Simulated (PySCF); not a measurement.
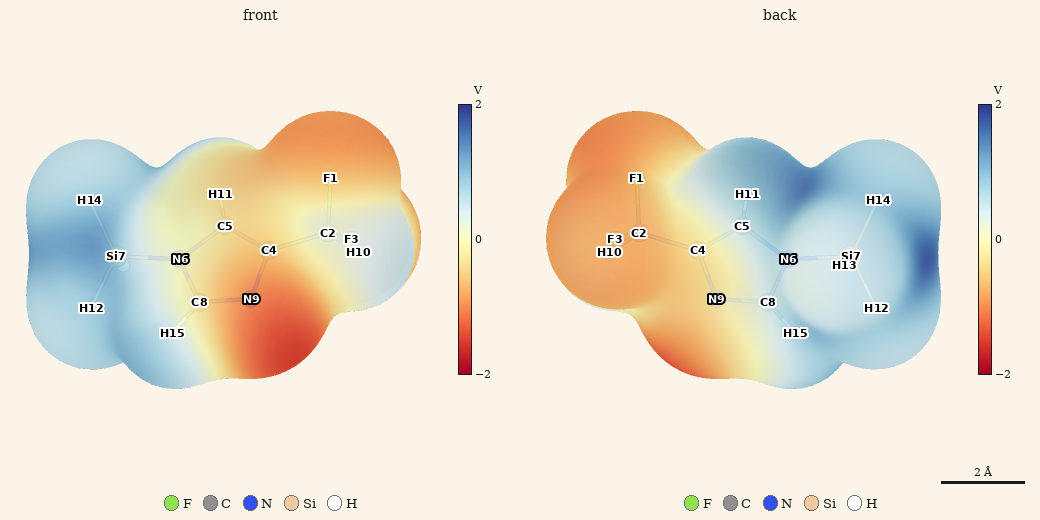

Figure 1: C4H6F2N2Si (SMILES FC(F)c1cn([SiH3])cn1). The electrostatic potential painted on the density surface at 0.001 e/bohr³, seen from the front and from behind; red is negative and blue positive.

Geometry: GFN2-xTB, MD frame at 250 fs, 300 K.

Method: PBE0/pcSseg-1, SCF density, gas phase, non-relativistic (PySCF 2.14.0).

The calculation's input:

```
{"job": {"kind": "nmr", "xc": "PBE0", "basis": "pcSseg-1", "pop": false}, "charge": 0, "multiplicity": 1}
F      2.552500     1.371600    -0.868900
C      2.325500     0.106500    -0.475200
F      2.462100    -0.550100    -1.599100
C      0.966100     0.024100     0.125500
C     -0.221000     0.534600    -0.443700
N     -1.234400     0.103600     0.392100
Si    -2.959600     0.178800     0.038400
C     -0.634700    -0.709100     1.275100
N      0.641700    -0.786300     1.152200
H      3.210700    -0.219700     0.132700
H     -0.517000     1.014400    -1.342500
H     -3.464900    -0.671600     1.139000
H     -3.295500    -0.545700    -1.155900
H     -3.419000     1.587600    -0.225500
H     -1.181800    -1.113100     2.095400
```

Command:

```sh
OMP_NUM_THREADS=1 python probes_run.py task.json out
```

> Where is the surface potential most negative and most positive?

The most negative region (about −1.5 V) lies over N9, the most positive (about +1.7 V) over Si7. N9 is a likely acceptor of a hydrogen bond.

> How polar is the molecule by this calculation?

Its dipole moment is 4.50 D.

Timing: the PBE0/pcSseg-1 NMR shielding run behind this (15 atoms in its input) needed 44 s of wall time on one thread of Intel Xeon Platinum 8259CL, with a peak memory of 0.84 GiB. The host was shared with other jobs, which can slow a run.
